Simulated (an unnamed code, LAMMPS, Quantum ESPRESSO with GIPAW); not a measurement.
# B18O27: predicting 17O and 11B parameters site by site

The model is a borate glass of 45 atoms, B18O27, relaxed by DFT.

```
B O
1.0
     8.38978    0.46575    0.13323
     0.46575    8.00933    0.21933
     0.13323    0.21933    7.78927
B O
18 27
Cartesian
  4.3970 3.6758 0.3250
  2.1969 4.0994 4.5925
  9.0006 8.8519 4.6019
  2.3365 5.8168 2.6355
  4.2273 6.3561 5.0224
  6.3122 1.5668 5.3552
  4.1971 2.8998 5.6866
  5.1510 6.0690 0.7378
  4.6001 1.6951 1.6193
  8.4501 4.3395 6.1614
  0.4605 0.8275 1.7904
  1.9210 6.8298 6.1900
  5.6674 0.5454 7.6222
  8.2183 3.5016 0.8131
  3.9657 7.7297 3.0339
  6.4068 4.8863 4.7976
  6.6800 4.9956 2.2663
  1.1257 6.6543 0.8192
  5.8014 6.0017 1.9571
  4.4530 3.0675 1.5548
  0.8663 7.9950 0.9283
  0.9299 4.3093 5.0602
  7.1102 4.5340 5.9338
  6.3804 0.8534 6.5024
  3.2328 6.8241 2.3002
  7.3444 1.5190 4.4503
  1.1622 7.7512 5.5418
  1.1876 5.7776 1.9014
  2.6662 4.8848 3.5646
  5.2255 2.3227 4.9778
  3.0023 3.1209 5.0756
  6.9571 4.6692 3.5629
  0.7692 0.3252 3.0390
  3.1038 6.2666 5.7969
  5.6591 1.1267 0.9361
  5.3402 7.4359 7.7793
  4.4784 5.0267 0.1793
  1.4660 6.3236 7.3899
  3.6889 0.9684 2.2892
  4.4539 7.4890 4.2770
  4.3323 3.0918 7.0311
  5.1388 5.3468 5.0487
  7.2881 4.4380 1.1667
  8.8630 3.7345 7.3256
  0.2641 2.1579 1.6356
```

Atoms are numbered through the whole cell, in this order.

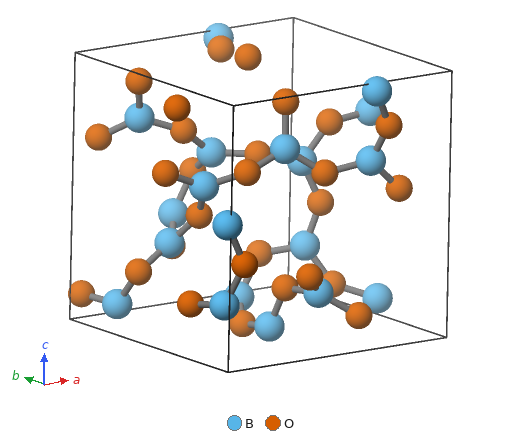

The relaxed model (boron blue, oxygen orange). Bonds to atoms that aren't drawn are left out. Some periodic images of atoms are drawn too.

```
atom    surroundings   further  mean bond (Å)  bridge angle (°)
  B1            B[3]  next 3 B          1.366               136
  B2            B[3]  next 3 B          1.366               143
  B3            B[3]  next 3 B          1.366               142
  B4            B[3]  next 3 B          1.370               132
  B5            B[3]  next 3 B          1.368               141
  B6            B[3]  next 3 B          1.368               137
  B7            B[3]  next 3 B          1.367               142
  B8            B[3]  next 3 B          1.372               131
  B9            B[3]  next 3 B          1.370               128
 B10            B[3]  next 3 B          1.373               135
 B11            B[3]  next 3 B          1.369               134
 B12            B[3]  next 3 B          1.368               146
 B13            B[3]  next 3 B          1.368               133
 B14            B[3]  next 3 B          1.370               138
 B15            B[3]  next 3 B          1.367               134
 B16            B[3]  next 3 B          1.374               140
 B17            B[3]  next 3 B          1.370               134
 B18            B[3]  next 3 B          1.372               127
 O19  bridging B-O-B         -          1.377               122
 O20  bridging B-O-B         -          1.377               119
 O21  bridging B-O-B         -          1.371               131
 O22  bridging B-O-B         -          1.369               141
 O23  bridging B-O-B         -          1.377               132
 O24  bridging B-O-B         -          1.358               142
 O25  bridging B-O-B         -          1.383               134
 O26  bridging B-O-B         -          1.372               135
 O27  bridging B-O-B         -          1.361               157
 O28  bridging B-O-B         -          1.379               116
 O29  bridging B-O-B         -          1.366               145
 O30  bridging B-O-B         -          1.376               133
 O31  bridging B-O-B         -          1.358               143
 O32  bridging B-O-B         -          1.367               137
 O33  bridging B-O-B         -          1.372               133
 O34  bridging B-O-B         -          1.368               148
 O35  bridging B-O-B         -          1.376               125
 O36  bridging B-O-B         -          1.372               133
 O37  bridging B-O-B         -          1.361               138
 O38  bridging B-O-B         -          1.366               133
 O39  bridging B-O-B         -          1.356               141
 O40  bridging B-O-B         -          1.366               126
 O41  bridging B-O-B         -          1.364               152
 O42  bridging B-O-B         -          1.366               150
 O43  bridging B-O-B         -          1.371               142
 O44  bridging B-O-B         -          1.375               133
 O45  bridging B-O-B         -          1.361               139
```

Q: Estimate the NMR parameters of these atoms (PBEsol; GIPAW shieldings, PAW field gradients).

σ_iso holds no macroscopic shape term. C_Q is for 17O and 11B.

```
atom  σ_iso (ppm)  span (ppm)  C_Q (MHz)   η_Q
  B1         76.1        11.6       2.22  0.14
  B2         78.8        11.5       2.33  0.02
  B3         77.8        12.4       2.28  0.14
  B4         75.5        20.5       2.31  0.12
  B5         76.7         9.7       2.48  0.04
  B6         76.3         5.6       2.24  0.20
  B7         77.8         8.8       2.44  0.14
  B8         74.3         4.9       2.48  0.09
  B9         73.2        15.0       2.59  0.18
 B10         74.1         5.5       2.46  0.07
 B11         74.5         9.0       2.47  0.06
 B12         78.6        11.2       2.49  0.15
 B13         73.8         9.7       2.71  0.03
 B14         75.5         7.6       2.45  0.05
 B15         76.4        10.6       2.34  0.06
 B16         75.5        10.4       2.43  0.15
 B17         74.7        10.1       2.37  0.01
 B18         71.7         7.1       2.65  0.07
 O19        135.5           -      -5.68  0.22
 O20        142.0           -      -5.60  0.31
 O21        145.9           -      -5.86  0.73
 O22        151.3           -      -6.51  0.76
 O23        135.5           -      -5.96  0.66
 O24        138.7           -      -6.48  0.19
 O25        138.0           -      -6.43  0.82
 O26        159.4           -      -6.14  0.75
 O27        167.9           -      -7.35  0.94
 O28        138.8           -      -5.51  0.50
 O29        142.1           -      -6.72  0.43
 O30        145.5           -      -6.08  0.44
 O31        163.4           -      -7.04  0.87
 O32        153.7           -      -6.54  0.66
 O33        138.2           -      -6.19  0.45
 O34        129.2           -      -6.89  0.77
 O35        150.8           -       6.89  0.79
 O36        140.3           -      -6.04  0.70
 O37        156.2           -      -6.58  0.80
 O38        138.0           -      -6.08  0.97
 O39        141.3           -      -6.25  0.23
 O40        141.0           -      -5.73  0.36
 O41        143.8           -      -6.80  0.26
 O42        146.3           -      -6.98  0.66
 O43        147.7           -      -6.51  0.72
 O44        148.7           -      -6.35  0.43
 O45        151.4           -      -6.42  0.72
```

Over the 18 sites of class B[3], σ_iso rises with the mean bridging angle, by 0.33 ppm for each degree (correlation +0.90). A cell this small, quenched at 20 K/ps, samples local units but gives no reliable shares of them. Strain and the lack of motion tend to raise the couplings of tetrahedral and modifier sites above measured ones. In tests on four oxide crystals this set-up gave field gradients 4 to 9 % above those of a second PAW code at oxygen, and 6 % below at Al in corundum. The response used a single k-point, (¼, ¼, ¼). In tests on three oxide cells of about 25 atoms that left errors of 1 to 3.5 ppm on Si and Al, under 1 ppm on B, Li and H and 5 to 12 ppm on O (r.m.s., against a shifted 2×2×2 mesh); other nuclei were not tested. Spans missed by up to 10 ppm on Si and Al and by tens of ppm on O, so none are given for anions.

Figure made from data computed with the unnamed code and Quantum ESPRESSO with GIPAW.

Wall times in the study that this comes from, which may hold more runs than are used here (PBEsol, B2O3, 45 atoms), on shared hosts:

| program | run | k-mesh | cutoff | hardware | wall time |
| --- | --- | --- | --- | --- | --- |
| unnamed code | SCF and fields at the nuclei | 2×2×2 | 420 eV | 4 threads of Arm Neoverse V1 | 20 s |

Each time is that of one step. Some steps read the files of earlier runs, which need not all be listed here.

[Logs are printed without paths, hosts, clocks, repeated set-up lines and the standing remarks that a program may print on its own settings, such as how far it seeks lower states.]

[Hosts, paths, dates, database ids (printed as entryN), source tags and the programs' standing remarks are cut or masked in the printed files.]

[Where a shifted k mesh is named, it is that of the shielding runs; field gradients and relaxations by the unnamed code can have run on the unshifted mesh.]

[This study's Quantum ESPRESSO runs used a patched development version (8.0dev).]
